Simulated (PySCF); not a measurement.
C3H11BGeO2: excited-state calculation

C3H11BGeO2, SMILES CO[B](OC)[GeH2][CH3], computed with TDA PBE0/pcSseg-0, vertical, IEF-PCM chloroform (non-equilibrium linear response), core orbitals frozen in the response (PySCF 2.14.0).

The geometry comes from this level: GFN2-xTB. It belongs to a series of runs on one base structure; here: solvent chloroform; PBE0/pcSseg-0; 12 states, TDA.

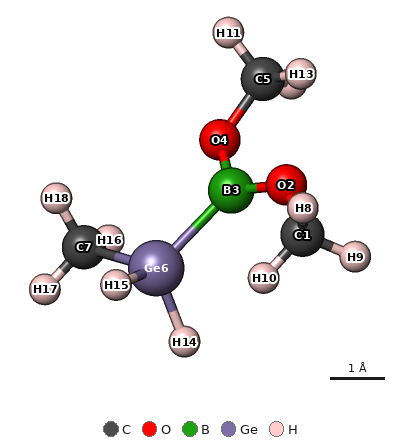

Fig. 1: The input geometry (ball-and-stick view, seen at a tilt; atoms are numbered from 1 in the order of the input). Sticks mark near contacts. Bond lengths as drawn: B–Ge 2.04 Å, B–O 1.34 to 1.35 Å, C–Ge 1.97 Å, C–H 1.09 to 1.10 Å, C–O 1.40 to 1.41 Å and Ge–H 1.52 Å.

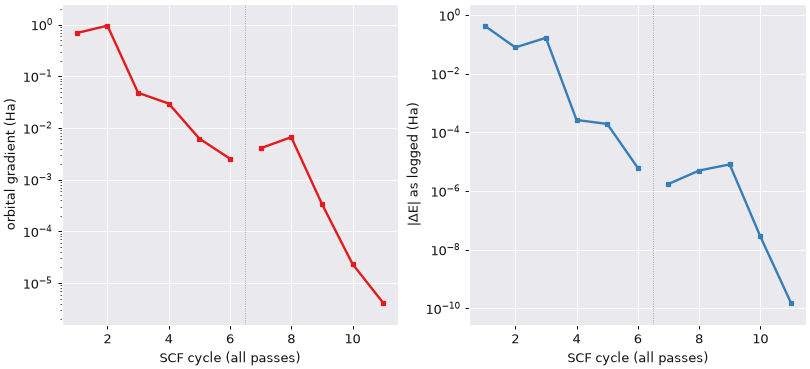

Fig. 2: Convergence of the self-consistent field: orbital gradient and size of the energy change against the SCF cycle. The dotted line marks the change from a coarse to the final integration grid. The first 6 cycles use a coarse grid, the final grid takes over at cycle 7, and the field converges after 11 cycles in all.

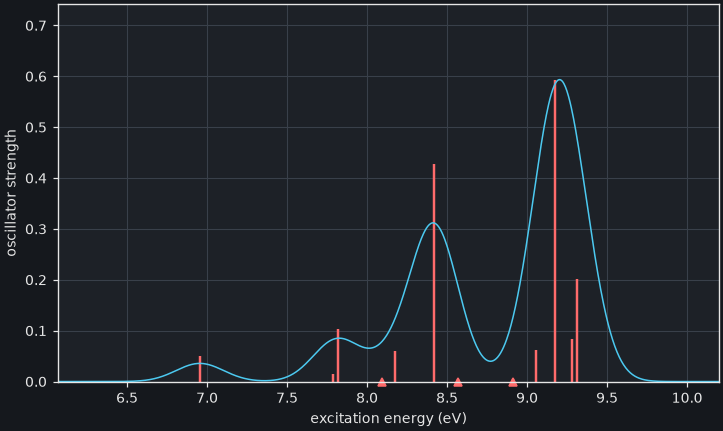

Fig. 3: Computed excitations as sticks (degenerate states added up, dark ones marked on the axis), with a Gaussian envelope of 0.35 eV full width at half maximum, scaled to the tallest. Of the 12 states the lowest lies at 6.95 eV (f = 0.051); the strongest line is at 9.17 eV, or 135 nm (f = 0.593).

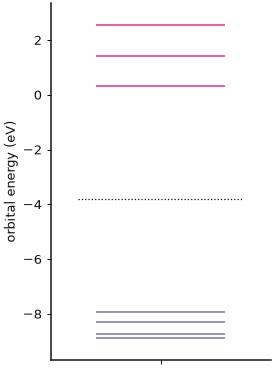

Fig. 4: Orbital energies near the frontier; the dotted line parts filled from empty levels, and levels within 0.02 eV of each other stand side by side. Highest filled −7.95 eV, lowest empty 0.33 eV, 8.28 eV apart.

These pictures come from the run below.

The input
```
{"job": {"kind": "uv", "xc": "PBE0", "basis": "pcSseg-0", "solvent": "chloroform", "nstates": 12, "ntriplets": 5, "tda": true}, "charge": 0, "multiplicity": 1}
C     -1.616638     2.176082     0.040632
O     -1.587526     0.781378     0.175171
B     -0.461607     0.040808     0.143253
O     -0.533313    -1.294294     0.283135
C     -1.732420    -2.020728     0.460364
Ge     1.473524     0.638741    -0.100272
C      2.747111    -0.857863     0.031283
H     -2.092592     2.605921     0.925163
H     -2.205918     2.433712    -0.842675
H     -0.607367     2.588636    -0.065886
H     -1.603309    -2.691324     1.311839
H     -1.921856    -2.612336    -0.437983
H     -2.571799    -1.348330     0.639044
H      1.773932     1.338645    -1.411341
H      1.967180     1.700880     0.864246
H      2.514369    -1.614751    -0.712902
H      3.772445    -0.533533    -0.119008
H      2.677025    -1.325325     1.010001
```

The first line tells a small driver script what to run in PySCF; the rest is the geometry in Å.

Run as:
```bash
OMP_NUM_THREADS=1 python <driver script> task.json out
```

Log
```
coarse grid: 65688 points
cycle   1  E = -2369.5593039092  dE = -4.305e-01  |g| = 6.852e-01  |ddm| = 3.959e+00
cycle   2  E = -2369.4812709672  dE =  7.803e-02  |g| = 9.488e-01  |ddm| = 1.488e+00
cycle   3  E = -2369.6471244316  dE = -1.659e-01  |g| = 4.781e-02  |ddm| = 8.873e-01
cycle   4  E = -2369.6473865224  dE = -2.621e-04  |g| = 2.960e-02  |ddm| = 6.398e-02
cycle   5  E = -2369.6475793386  dE = -1.928e-04  |g| = 6.214e-03  |ddm| = 3.078e-02
cycle   6  E = -2369.6475854483  dE = -6.110e-06  |g| = 2.540e-03  |ddm| = 7.390e-03
final grid: 139384 points
cycle   7  E = -2369.6475391884  dE =  1.720e-06  |g| = 4.045e-03  |ddm| = 5.664e-03
cycle   8  E = -2369.6475342383  dE =  4.950e-06  |g| = 6.626e-03  |ddm| = 8.846e-03
cycle   9  E = -2369.6475422465  dE = -8.008e-06  |g| = 3.403e-04  |ddm| = 5.489e-03
cycle  10  E = -2369.6475422744  dE = -2.794e-08  |g| = 2.336e-05  |ddm| = 3.361e-04
cycle  11  E = -2369.6475422746  dE = -1.528e-10  |g| = 4.146e-06  |ddm| = 4.182e-05
converged SCF energy = -2369.6475422746

Static polarisability (au): isotropic 87.312, principal 72.138 91.257 98.541

Singlet excitations
state   eV       nm        f      main configurations
  1   6.9549    178.3   0.05105   H->L 0.96
  2   7.7844    159.3   0.01553   H-2->L 0.85, H-4->L 0.12
  3   7.8158    158.6   0.10248   H-1->L 0.72, H->L+1 0.24
  4   8.0910    153.2   0.00340   H-4->L 0.84, H-2->L 0.12
  5   8.1720    151.7   0.05947   H-3->L 0.48, H->L+1 0.32, H-1->L 0.16
  6   8.4207    147.2   0.42756   H-3->L 0.47, H->L+1 0.40
  7   8.5657    144.7   0.00467   H-1->L+1 0.98
  8   8.9145    139.1   0.00507   H-6->L 0.62, H-3->L+1 0.34
  9   9.0555    136.9   0.06225   H-3->L+1 0.60, H-6->L 0.30
 10   9.1742    135.1   0.59347   H-2->L+1 0.81, H-5->L 0.09
 11   9.2812    133.6   0.08390   H->L+2 0.62, H-5->L 0.24
 12   9.3123    133.1   0.20222   H-5->L 0.56, H->L+2 0.32

Triplet excitations (Tamm-Dancoff, eV): 6.0772 6.4727 7.2523 7.5077 7.5962
```

Key numbers

| quantity | value |
| --- | --- |
| outcome | converged |
| total energy | −2369.647542 hartree |
| HOMO | −7.95 eV |
| LUMO | 0.33 eV |
| dipole moment | 2.95 D |
| mean polarisability | 87.31 a.u. |
| lowest singlet excitation | 6.95 eV |
| hardware | 1 CPU thread, shared host |
| wall time | 12 s |
| peak memory | 0.68 GiB |

Notes

Settings noted for this run: solvent chloroform; PBE0/pcSseg-0; 12 states, TDA. Spin–orbit coupling is left out, which matters for the heavy atoms.

Hardware used: one thread of Intel Xeon 6975P-C. The machine was shared with other jobs.
